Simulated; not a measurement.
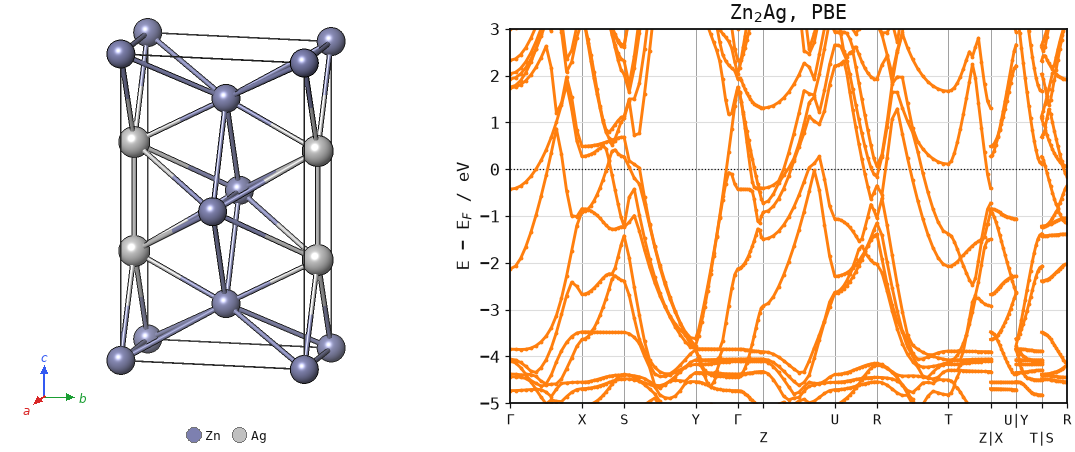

Band structure of Zn$_{2}$Ag, space group Pmmm, 6 atoms in the cell, beside the structure. DFT PBE, scalar-relativistic, plane waves, PAW, no spin polarisation, 14×8×6 k mesh, 420 eV cutoff. Energies are counted from the Fermi level.

A metal: bands cross the Fermi level along this path. At R the nearest levels lie 0.16 eV below and 0.07 eV above the Fermi level.

The structure is an invented one, so it need not be a known or stable phase.

The PBE single point behind this (6 atoms in its input) took 2.5 min on one thread of Arm Neoverse V2, with a peak memory of 1.1 GiB. The host was shared, so the time is rough. The program was a development build.
